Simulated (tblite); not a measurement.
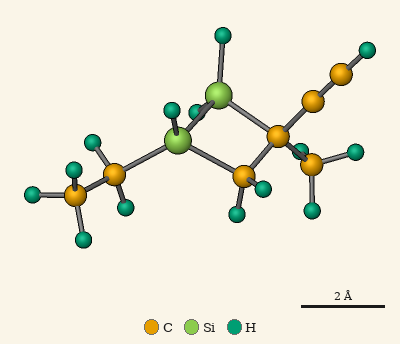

This is the input geometry for a relaxation of C7H14Si2. Style: ball-and-stick. Shown from a free direction.

These are results of GFN2-xTB geometry optimisation, gas phase (tblite), not measurements.

```xyz
23

C    -3.0586   -0.0282   -2.2208
C    -2.4346   -0.0173   -1.2068
C    -1.6439   -0.0431    0.0470
C    -2.5024   -0.3695    1.2292
C    -0.4646   -0.9433   -0.0366
Si    0.9180    0.1454   -0.5884
C     2.4098    0.2473    0.5172
C     3.6601   -0.3593   -0.0269
Si   -0.6563    1.5258    0.1980
H    -3.6447   -0.0368   -3.1071
H    -2.5593    0.4655    1.9656
H    -2.2344   -1.3447    1.7105
H    -3.5476   -0.5090    0.8770
H    -0.2358   -1.3621    0.9739
H    -0.6111   -1.7950   -0.7387
H     1.1752    0.2164   -2.0013
H     2.1677   -0.1642    1.5179
H     2.5925    1.3374    0.6806
H     4.5359    0.1809    0.4245
H     3.7638   -0.2706   -1.1163
H     3.7631   -1.4028    0.3498
H    -0.3622    1.9526    1.5578
H    -1.0353    2.6016   -0.7231
```

**Where does the relaxation end?**

The largest move after the best rigid fit is that of H11, 1.11 Å. Largest moves by element: H 1.11 Å, Si 0.42 Å, C 0.37 Å. Near-neighbour distances that change, for instance: C3–Si9 1.860 → 1.956 Å, Si6–Si9 2.237 → 2.325 Å, C5–Si6 1.844 → 1.923 Å, C3–C5 1.486 → 1.557 Å. Among the angles between lasting bonds that change: C7–Si6–Si9 108.8° → 120.8°, Si6–Si9–H23 114.5° → 125.2°, Si6–Si9–H22 111.5° → 120.8°. Among other motions, torsion angles change about C3–C4 by about 55°, Si6–C7 by about 30°, C7–C8 by about 30°. Over 171 geometry steps the energy falls by 1.128 eV.

Final geometry:

```xyz
23

C    -2.9860   -0.2341   -2.1814
C    -2.3575   -0.1455   -1.1650
C    -1.5883   -0.0330    0.0492
C    -2.4331   -0.5060    1.2290
C    -0.2676   -0.8436   -0.1003
Si    0.9630    0.5610   -0.5612
C     2.5932    0.5493    0.4335
C     3.4739   -0.6516    0.1102
Si   -0.8723    1.7825    0.1782
H    -3.5425   -0.3179   -3.0669
H    -1.8792   -0.3933    2.1599
H    -2.7069   -1.5551    1.1134
H    -3.3496    0.0776    1.3002
H    -0.0166   -1.3073    0.8554
H    -0.3726   -1.6532   -0.8221
H     1.3095    0.5474   -1.9944
H     2.3782    0.5572    1.5029
H     3.1472    1.4650    0.2237
H     4.3942   -0.6289    0.6921
H     3.7403   -0.6584   -0.9442
H     2.9532   -1.5797    0.3343
H    -0.9511    2.2580    1.5676
H    -1.6342    2.7366   -0.6310
```

The end point in the same view:

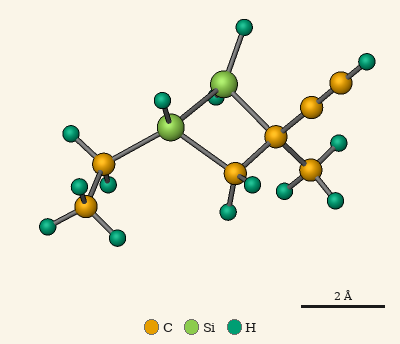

Cost: the GFN2-xTB geometry optimisation behind this (23 atoms in its input) took 4.8 s (wall time) on one thread of Intel Xeon at 2.7 GHz, with a peak memory of 0.18 GiB. The host was shared, so the time is rough.
